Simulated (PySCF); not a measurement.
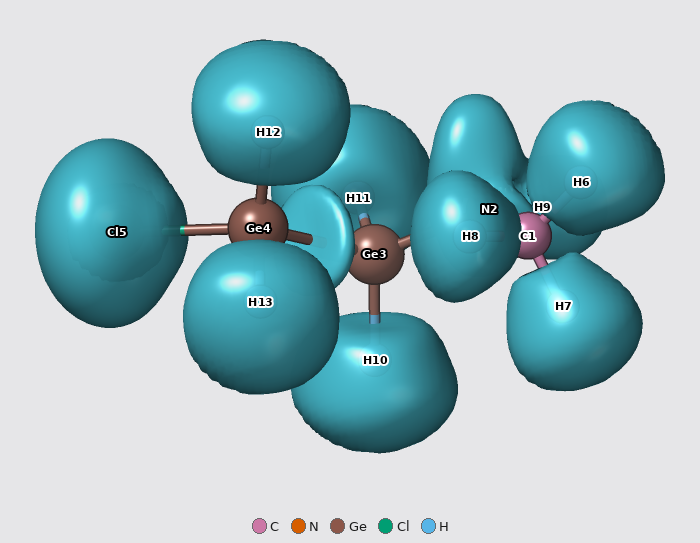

CH8ClGe2N (SMILES C[NH][GeH2][GeH2][Cl]). Isosurface of the ELF at 0.75 (cyan), seen from one side. Only the valence region is drawn (cores and ρ < 0.01 e/Å³ removed).

Geometry: GFN2-xTB.

Theory: PySCF, B3LYP/def2-SVPD, SCF density, gas phase.

Input

```
{"job": {"kind": "uv", "xc": "B3LYP", "basis": "def2-SVPD", "nstates": 8, "ntriplets": 3}, "charge": 0, "multiplicity": 1}
C     -1.811995    -0.558706     0.388956
N     -1.280916     0.570586    -0.358292
Ge     0.412658     1.189242    -0.113783
Ge     1.897213    -0.698869    -0.238310
Cl     3.878684    -0.111646    -0.618540
H     -2.653674    -0.995117    -0.152212
H     -2.147609    -0.293779     1.397415
H     -1.031086    -1.315996     0.476561
H     -1.986674     1.286910    -0.470517
H      0.630508     1.983184     1.181736
H      0.568392     2.204128    -1.220685
H      1.549186    -1.713228    -1.322482
H      1.970922    -1.546222     1.032426
```

Run with:

```sh
OMP_NUM_THREADS=1 python probes_run.py task.json out
```

### Where are the electrons localised?

At this value the surface marks out one region between bonded Ge–Ge atoms (shared pairs), seven regions around hydrogen nuclei, one region wrapped around Cl (its valence shell) and one joined region spread over several atoms (H, N), in which their bonds and any lone pairs are merged.

Values along some short contacts:
C–N (1.45 Å): the ELF peaks at about 0.95 between the atoms; a covalent bond. Ge–N (1.82 Å): the ELF peaks at about 0.90 in the valence shell of N, 0.6 Å from its nucleus, and is about 0.50 at the midpoint.

Time and hardware: the TDDFT B3LYP/def2-SVPD run behind this (13 atoms in its input) needed 2.4 min of wall time on one thread of Intel Xeon at 2.5 GHz, with a peak memory of 0.84 GiB. The host was shared with other jobs.
